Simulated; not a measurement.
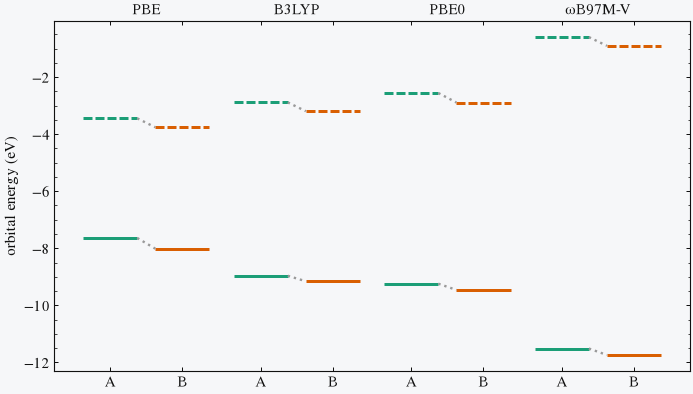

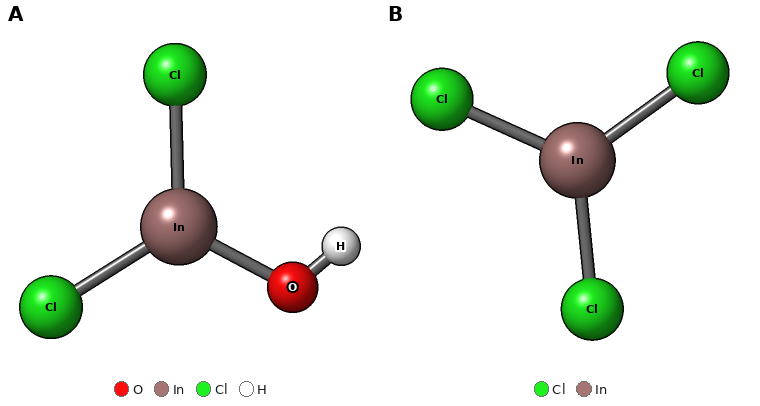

One change: A, InHOCl₂ (SMILES [OH][In]([Cl])[Cl]), becomes B, InCl₃ (SMILES [Cl][In]([Cl])[Cl]). OH on In is replaced by Cl. HOMO (solid) and LUMO (dashed) computed in def2-TZVPP at PBE0-D4/def2-TZVP geometries, both minima by their frequencies, gas phase.

What does the change do to HOMO and LUMO?

Answer. PBE: the HOMO falls by 0.38 eV, the LUMO falls by 0.31 eV, and the separation goes from 4.19 to 4.26 eV. B3LYP: the HOMO falls by 0.19 eV, the LUMO falls by 0.31 eV, and the separation goes from 6.08 to 5.96 eV. PBE0: the HOMO falls by 0.22 eV, the LUMO falls by 0.33 eV, and the separation goes from 6.68 to 6.57 eV. ωB97M-V: the HOMO falls by 0.23 eV, the LUMO falls by 0.31 eV, and the separation goes from 10.92 to 10.83 eV.

Do the functionals agree on the effect?

Answer. They agree on the direction for both levels; the HOMO shift lies between −0.38 and −0.19 eV and the LUMO shift between −0.33 and −0.31 eV, while the separations themselves differ by up to 6.7 eV between functionals.

Known limits of this run: core potentials past krypton; spin-orbit coupling is left out, and with In it can shift these values.
